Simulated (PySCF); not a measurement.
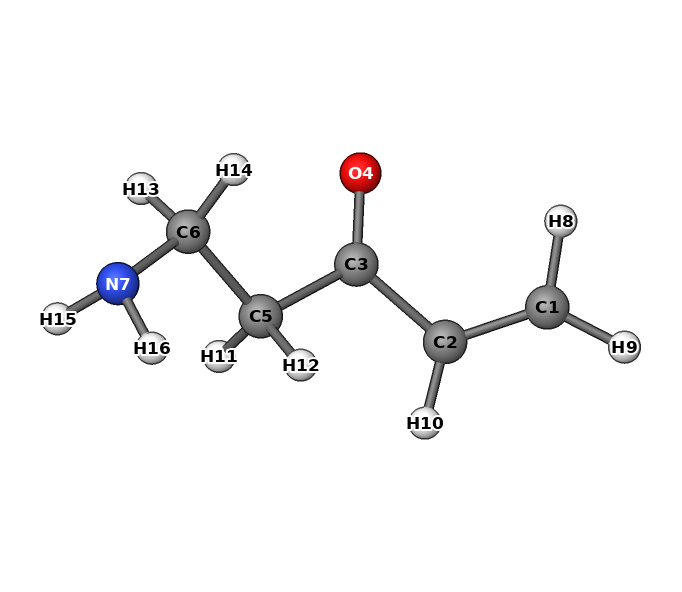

The questions are on isotropic NMR shieldings of the C atoms. Geometry: a frame of a GFN2-xTB molecular-dynamics simulation, not a minimum. Properties computed with GIAO PBE0/pcSseg-1 NMR shielding, non-relativistic, gas phase (PySCF 2.14.0).

Give the isotropic NMR shieldings of the C atoms atom by atom.

| atom | σ (ppm) |
| --- | --- |
| C1 | 44.2 |
| C2 | 40.6 |
| C3 | −20.3 |
| C5 | 125.9 |
| C6 | 147.5 |

Timing: the PBE0/pcSseg-1 NMR shielding run behind this (16 atoms in its input) took 51 s of wall time on one thread (processor not recorded).
